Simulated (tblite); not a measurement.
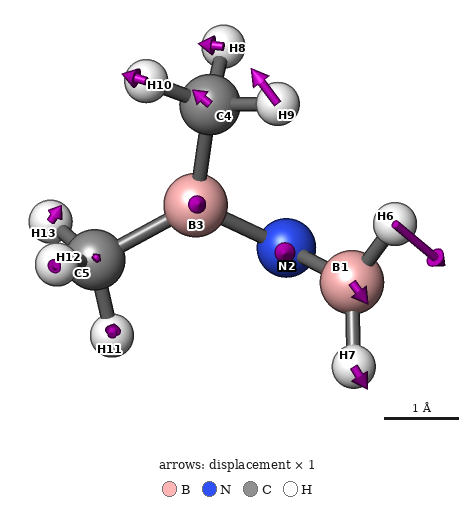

This is a relaxation of C$_{2}$H$_{8}$B$_{2}$N (multiplicity 2). The starting structure is drawn; purple arrows show the displacements, at their true length. The two geometries are superimposed by the best rigid fit.

The picture is a ball-and-stick view, seen at a tilt.

All numbers below come from tblite, GFN2-xTB geometry optimisation, gas phase. 

### What happened in the run?

The energy falls by 161.2 kJ/mol in 95 geometry steps. The largest move after the best rigid fit is that of H6, 1.19 Å. By element the largest moves are H 1.19 Å, N 1.07 Å, B 0.38 Å, C 0.32 Å. Among the contacts that change: B1–N2 1.534 → 1.337 Å, N2–B3 1.513 → 1.345 Å, B3–C4 1.563 → 1.607 Å, C4–H8 1.130 → 1.088 Å. Among the angles between lasting bonds that change: B1–N2–B3 104.9° → 179.5°, C4–B3–C5 125.6° → 116.4°, H12–C5–H13 113.6° → 107.5°. Among other motions, groups turn about B3–C5 by about 30°, B3–C4 by about 25°.
